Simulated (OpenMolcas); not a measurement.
# Run report: AlO, single-point calculation

System: AlO (oxoaluminum), multiplicity 2, SMILES [O]=[Al].
Method: CASSCF/ANO-L-VTZP (OpenMolcas 26.06).

The geometry comes from this level: GFN2-xTB.

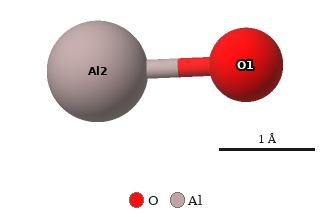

Figure 1. The structure (ball-and-stick view, seen at a tilt; atoms are numbered from 1 in the order of the input). Sticks mark near contacts.

The input:
```
* AlO CASSCF
>>> EXPORT MOLCAS_PRINT=2

&GATEWAY
  Coord = input.xyz
  Basis = ANO-L-VTZP
  Group = NoSym

&SEWARD

&RASSCF
  FileOrb = $CurrDir/step1.RasOrb
  Spin = 2
  Nactel = 7 0 0
  Inactive = 7
  Ras2 = 7
  OrbListing = Nothing
  OrbAppear = Compact
```

File input.xyz:
```
2

O      0.000000     0.000000     0.000000
Al     0.000000     0.000000     1.570050
```

Run on 1 thread of AMD EPYC (Zen 3), 192 GiB of memory available, shared host.

Launched with:
```bash
export MOLCAS_MEM=1860
pymolcas step2.input > step2.log
```

The program's output:
```
--- Start Module: gateway ---

                                              &GATEWAY

                       available to each process: 1.9 GB of memory, 1 thread

++    Symmetry information:
      ---------------------

                    Character Table for C1

                             E
                    a        1  x, y, xy, Rz, z, xz, Ry, yz, Rx, I
--

++    Basis set information:
      ----------------------

      Basis set label: O.ANO-L...4S3P2D1F.

      Electronic valence basis set:
      ------------------
      Associated Effective Charge   8.000000 au
      Associated Actual Charge      8.000000 au
      Nuclear Model: Point charge

      Shell  nPrim  nBasis  Cartesian Spherical Contaminant
         s      14       4        X
         p       9       3        X
         d       4       2                 X
         f       3       1                 X

      Basis set label: AL.ANO-L...5S4P2D1F.

      Electronic valence basis set:
      ------------------
      Associated Effective Charge  13.000000 au
      Associated Actual Charge     13.000000 au
      Nuclear Model: Point charge

      Shell  nPrim  nBasis  Cartesian Spherical Contaminant
         s      17       5        X
         p      12       4        X
         d       5       2                 X
         f       4       1                 X
--

++    Molecular structure info:
      -------------------------

                    ************************************************
                    **** Cartesian Coordinates / bohr, angstrom ****
                    ************************************************

     Center  Label                x              y              z                     x              y              z
        1      O1               0.000000       0.000000       0.000000              0.000000       0.000000       0.000000
        2      AL2              0.000000       0.000000       2.966965              0.000000       0.000000       1.570050
--

            Nuclear Potential Energy             35.05266068 au

--- Stop Module: gateway /rc=_RC_ALL_IS_WELL_ ---

--- Start Module: seward ---

                                              &SEWARD

                       available to each process: 1.9 GB of memory, 1 thread

               SEWARD will generate:
                  Multipole Moment integrals up to order  2
                  Kinetic Energy integrals
                  Nuclear Attraction integrals (point charge)
                  One-Electron Hamiltonian integrals
                  Velocity integrals
                  Orbital angular momentum around (  0.0000   0.0000   1.8627 )
                  Velocity quadrupole around (  0.0000   0.0000   1.8627 )
                  Two-Electron Repulsion integrals

                   Integrals are discarded if absolute value <: 1.00E-14
                   Integral cutoff threshold is set to       <: 1.00E-16

            Nuclear Potential Energy             35.05266068 au

      Basis set specifications :
      Symmetry species         a
      Basis functions           64

--- Stop Module: seward /rc=_RC_ALL_IS_WELL_ ---
--- Module seward spent 3 seconds ---

--- Start Module: rasscf ---

                                              &RASSCF

                       available to each process: 1.9 GB of memory, 1 thread

      Header of the ONEINT file:
      --------------------------

      OrdInt status: non-squared

      Cartesian coordinates in angstrom:
      -----------------------------------------------------
      No.  Label        X            Y            Z
      -----------------------------------------------------
       1   O1         0.00000000   0.00000000   0.00000000
       2   AL2        0.00000000   0.00000000   1.57005000
      -----------------------------------------------------
      Nuclear repulsion energy =   35.05266068

++    Wave function specifications:
      -----------------------------

      Number of closed shell electrons          14
      Number of electrons in active shells       7
      Max number of holes in RAS1 space          0
      Max nr of electrons in RAS3 space          0
      Number of inactive orbitals                7
      Number of active orbitals                  7
      Number of secondary orbitals              50
      Spin quantum number                      0.5
      State symmetry                             1
--

++    Orbital specifications:
      -----------------------

      Symmetry species                           1
                                                 a
      Frozen orbitals                            0
      Inactive orbitals                          7
      Active orbitals                            7
      RAS1 orbitals                              0
      RAS2 orbitals                              7
      RAS3 orbitals                              0
      Secondary orbitals                        50
      Deleted orbitals                           0
      Number of basis functions                 64
--

++    CI expansion specifications:
      ----------------------------

      Number of CSFs                           784
      Number of determinants                  1225
      Number of root(s) required                 1
      Root chosen for geometry opt.              1
      CI root used                               1

      highest root included in the CI            1
      max. size of the explicit Hamiltonian    200
--

++    Optimization specifications:
      ----------------------------

      RASSCF algorithm: Conventional
      Maximum number of macro iterations       200
      Maximum number of SX iterations          100
      Threshold for RASSCF energy            1.000E-08
      Threshold for max MO rotation          1.000E-01
      Threshold for max BLB element          1.000E-04
      Level shift parameter                  5.000E-01
      Make Quasi-Newton update
--

      The MO-coefficients are taken from the file:
      step1.RasOrb
      Title: RASSCF canonical orbitals for CASPT2

      Total molecular charge    0.00

      ************************************************************************************************************************
      *                                            Wave function control section                                             *
      ************************************************************************************************************************

                                         RASSCF iterations: Energy and convergence statistics
                                         ----------------------------------------------------

          iter iter root      energy       change     param      element    value   shift minimum  type update hh:mm:ss
 Nr of preliminary CI iterations:   3
        1   1   28    1  -316.77397846    0.00E+00  -4.54E-01*  12  35 1 -8.85E-03*  0.11   0.00    SX    NO    0:00:00
 ###############################################################################
 ###    WARNING: Large orbital rotation.                                     ###
 ###############################################################################
      Molecular orbital  14 of symmetry 1 MO space 2  weight is    0.473493
        2   5  101    1  -316.83426699   -6.03E-02* -4.85E-01*   9  51 1 -5.90E-02*  0.02   0.00    SX    NO    0:00:00
        3   5   39    1  -316.87488962   -4.06E-02*  8.89E-02    8  50 1 -2.89E-02*  0.02   0.00    SX    NO    0:00:00
        4   4   32    1  -316.88480816   -9.92E-03*  4.93E-02   11  49 1  1.31E-02*  0.02   0.00    SX    NO    0:00:00
        5   4   18    1  -316.88761078   -2.80E-03*  4.71E-02   11  49 1  6.83E-03*  0.02   2.24    LS   YES    0:00:00
        6   4   23    1  -316.88881880   -1.21E-03* -2.14E-02    9  36 1 -6.44E-03*  0.02   1.34    QN   YES    0:00:00
        7   4   23    1  -316.88934022   -5.21E-04* -1.55E-02    9  51 1  4.98E-03*  0.02   1.80    LS   YES    0:00:00
        8   4   25    1  -316.88947651   -1.36E-04*  1.29E-02    8  50 1  5.30E-03*  0.02   1.17    QN   YES    0:00:00
        9   4   22    1  -316.88964648   -1.70E-04*  1.45E-02    8  50 1  1.51E-03*  0.02   2.21    LS   YES    0:00:00
       10   4   21    1  -316.88971051   -6.40E-05* -9.65E-03    8  50 1 -2.65E-03*  0.02   0.99    QN   YES    0:00:00
       11   4   20    1  -316.88977315   -6.26E-05* -1.36E-02    9  51 1 -2.60E-03*  0.02   2.50    LS   YES    0:00:00
       12   4   20    1  -316.88981170   -3.86E-05* -1.57E-02    9  51 1 -2.48E-03*  0.02   1.14    QN   YES    0:00:00
       13   4   19    1  -316.88985647   -4.48E-05* -1.66E-02   10  49 1  1.19E-03*  0.02   2.12    LS   YES    0:00:00
       14   4   19    1  -316.88986879   -1.23E-05*  2.12E-03   10  49 1  1.67E-03*  0.02   0.84    QN   YES    0:00:00
       15   4   17    1  -316.88987828   -9.49E-06*  1.03E-03   10  49 1  6.75E-04*  0.02   1.49    LS   YES    0:00:00
       16   4   16    1  -316.88987945   -1.17E-06*  1.57E-03    7  54 1 -3.86E-04*  0.02   1.03    QN   YES    0:00:00
       17   5   15    1  -316.88988046   -1.01E-06* -7.92E-04    8  50 1 -1.30E-04*  0.02   1.40    QN   YES    0:00:00
       18   4   11    1  -316.88988066   -2.02E-07* -2.32E-04   11  49 1 -3.58E-05   0.02   1.15    QN   YES    0:00:00
       19   3   10    1  -316.88988068   -1.57E-08*  8.20E-05   11  49 1 -1.59E-05   0.02   1.29    QN   YES    0:00:00
       20   1    7    1  -316.88988068   -1.78E-09  -1.61E-05   11  49 1  7.05E-06   0.02   0.91    QN   YES    0:00:00
      Convergence after 20 iterations
       21   1    7    1  -316.88988068   -1.87E-10  -1.61E-05   10  49 1  2.31E-06   0.02   0.91    QN   YES    0:00:00

      ************************************************************************************************************************
                                                      Wave function printout:
                       occupation of active orbitals, and spin coupling of open shells (u,d: Spin up or down)
      ************************************************************************************************************************

      Note: transformation to natural orbitals
      has been made, which may change the order of the CSFs.

      printout of CI-coefficients larger than  0.05 for root  1
      energy=    -316.889881
      conf/sym  1111111     Coeff  Weight
             1  222u000  -0.96820 0.93740
            88  220u002  -0.05445 0.00296
            96  2udu0ud  -0.05708 0.00326
           104  u2duu0d   0.05708 0.00326
           110  202u020  -0.08993 0.00809
           118  ud2uud0   0.06777 0.00459
           125  022u200  -0.08993 0.00809
           399  uu2udd0   0.06208 0.00385

      Natural orbitals and occupation numbers for root  1
      sym 1:   1.955730   1.955730   1.963116   1.007728   0.044337   0.044337   0.029022

      ************************************************************************************************************************
      *                                                    Final results                                                     *
      ************************************************************************************************************************

++    Final optimization conditions:
      ------------------------------

      Average CI energy                            -316.88988068
      RASSCF energy for state  1                   -316.88988068
      Super-CI energy                                -0.00000000
      RASSCF energy change                            0.00000000
      Max change in MO coefficients               2.659E-05
      Max non-diagonal density matrix element    -1.606E-05
      Maximum BLB matrix element                  2.309E-06
      (orbital pair  10,  49 in symmetry   1)
      Norm of electronic gradient            4.571E-06
--

      Final state energy(ies):
      ------------------------

::    RASSCF root number  1 Total energy:   -316.88988068
      Von Neumann Entropy (Root   1) =  0.92004

      Mulliken population analysis for root number:  1
      -----------------------------------------------

++    Molecular charges:
      ------------------

      Mulliken charges per centre
      ---------------------------

                O1      AL2
      Total    8.6012 12.3988

      N-E     -0.6012  0.6012

      Total electronic charge=   21.000000

      Total            charge=   -0.000000
--

      Expectation values of various properties for root number:  1
      -----------------------------------------------------------

++    Molecular properties:
      ---------------------

      Charge (e):
                      =   -0.0000
      Dipole Moment (debye):
      Origin of the operator (angstrom)=    0.0000    0.0000    0.9857
                   X= -7.8511E-08               Y=  2.1101E-07               Z=  4.9606E+00           Total=  4.9606E+00
      Quadrupole Moment (debye*angstrom):
      Origin of the operator (angstrom)=    0.0000    0.0000    0.9857
                  XX= -1.5825E+01              XY=  2.2090E-10              XZ= -1.1728E-06              YY= -1.5825E+01
                  YZ=  3.1756E-06              ZZ= -1.9537E+01
      In traceless form (debye*angstrom)
                  XX=  1.8557E+00              XY=  3.3135E-10              XZ= -1.7592E-06              YY=  1.8557E+00
                  YZ=  4.7634E-06              ZZ= -3.7114E+00
--

      Mulliken spin population analysis for root number:  1
      ---------------------------------------------------

++    Molecular charges:
      ------------------

      Mulliken spin population per centre
      ---------------------------

                O1      AL2
      Total    0.1732  0.8268

      Total electronic spin=    1.000000
--

      LoProp population analysis for root number:  1
      -----------------------------------------------

++    LoProp analysis:
      ----------------

++    Static properties:
      ------------------

      LoProp Charges per center

                   O1       AL2
      Nuclear      8.0000  13.0000
      Electronic  -8.8216 -12.1784

      Total       -0.8216   0.8216
--

      Natural Bond Order analysis for root number:  1

++    Natural Bond Order analysis
      ---------------------------
      Based on LoProp computed density
      -------------------------------------------------------------------------------------
      Atom A       Atom B       Bond Order
      -------------------------------------------------------------------------------------
      NBO located      0.999 non-bonded electrons on atom O1
      NBO located      0.994 non-bonded electrons on atom AL2
      NBO located      1.000 non-bonded electrons on atom AL2
      NBO located      1.000 non-bonded electrons on atom AL2
      NBO located      1.001 non-bonded electrons on atom AL2
      NBO located      1.001 non-bonded electrons on atom AL2
      The remaining    5.093 electrons are to be considered as diffuse
--

--

      Average orbitals are written to the RASORB file
      Natural orbitals for root   1 are written to the RASORB.1 file
      Spin density orbitals for root   1 are written to the SPDORB.1 file

--- Stop Module: rasscf /rc=_RC_ALL_IS_WELL_ ---
--- Module rasscf spent 5 seconds ---

.##################.
.# Happy landing! #.
.##################.

    Timing: Wall=8.54 User=6.64 System=1.76
```

Key numbers:

```json
{"quantity": "outcome", "value": "converged"}
{"quantity": "total energy", "value": "−316.889881 hartree"}
{"quantity": "CASSCF energy", "value": "−316.889881 hartree"}
{"quantity": "basis functions", "value": "64"}
{"quantity": "wall time", "value": "9 s"}
{"quantity": "peak memory", "value": "0.4 GiB"}
```

Notes:

Further notes kept with the run: an active orbital turned away from the chosen space.
